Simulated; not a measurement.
# Band structure of TiGe₂N₄ monolayer in an electric field

TiGe₂N₄ monolayer, a = 3.037 Å in the plane. A PBE calculation by the program (a plane-wave cutoff of 420 eV and 18 × 18 × 1 k-points). The field stands at right angles to the layer. Each panel has its zero at its own valence-band top.

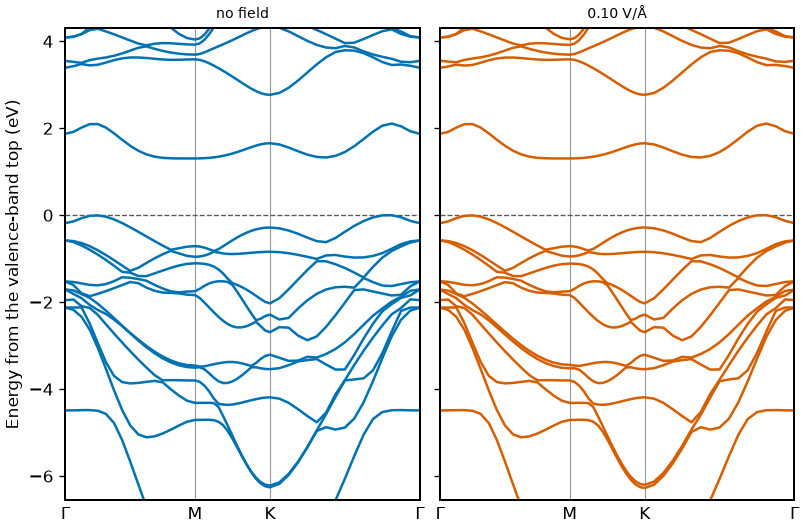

| field | gap on the path (eV) | smallest vertical gap (eV) | valence top | conduction bottom |
| --- | --- | --- | --- | --- |
| no field | 1.31 | 1.83 | between Γ and K (about 19 % of the way from Γ) | M |
| 0.10 V/Å | 1.31 | 1.83 | between Γ and K (about 19 % of the way from Γ) | M |

The gap on this path changes by less than 0.01 eV. Gaps from PBE tend to fall short of measured ones, often by a third or more. Spin–orbit coupling isn't included.

Wall times of the underlying runs (PBE-D3(BJ), TiGe2N4, 7 atoms, k-mesh 18×18×1, cutoff 420 eV), all on 2 threads of Intel Xeon Platinum 8375C at 2.90GHz (Ice Lake), shared host:

| run | wall time |
| --- | --- |
| SCF, bands and DOS | 29 s |
| SCF and bands | 35 s |
